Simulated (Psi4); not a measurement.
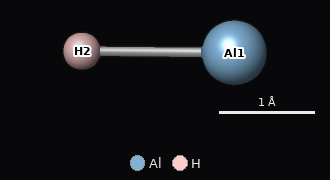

The structure as given in the input (ball-and-stick view, seen on its broad side; atoms are numbered from 1 in the order of the input). Sticks mark near contacts. Bond lengths as drawn: Al–H 1.61 Å.

## Excited-state calculation, with input and output: AlH

- system: AlH, SMILES [AlH]
- method: TDDFT (B97-D)/pcseg-2, RKS (Psi4 1.11)

The geometry comes from this level: GFN2-xTB.

### The input (job.py)
```python
import psi4

psi4.set_memory('1600 MB')
psi4.set_num_threads(1)
psi4.set_output_file('alh.out', False)

with open('alh.xyz') as f:
    atoms = ''.join(f.readlines()[2:])
molecule = psi4.geometry('0 1\n' + atoms + 'symmetry c1')

psi4.set_options({
    'basis': 'pcseg-2',
    'reference': 'rks',
    'scf_type': 'df',
    'tdscf_states': 8,
    'tdscf_tda': False,
    'puream': True,
    'e_convergence': 1e-07,
})

E, wfn = psi4.energy('td-b97-d', molecule=molecule, return_wfn=True)
print(f'td-b97-d energy: {E:.10f} Eh')
```

### File alh.xyz
```
2
AlH
Al     0.000000     0.000000     0.000000
H      0.000000     0.000000     1.613470
```

Run on 1 thread of Intel Xeon @ 2.50GHz (Skylake/Cascade Lake), 16 GiB of memory available, shared host.

Launched with:
```bash
python job.py
```

### Output
```
Psi4 1.11 release
```

### Standard output
```
Traceback (most recent call last):
  [frames left out]
KeyError: 'b97'
```

### What the run reported

| quantity | value |
| --- | --- |
| outcome | refused by the program |

Settings noted for this run: puream set to true; e_convergence set to 1e-07. The program refused the input: “KeyError: 'b97'”

Timing: the Psi4 run behind this (2 atoms in its input) lasted 1.1 s of wall time on one thread of Intel Xeon Platinum 8259CL (Skylake/Cascade Lake). The machine was shared, so the time is rough.
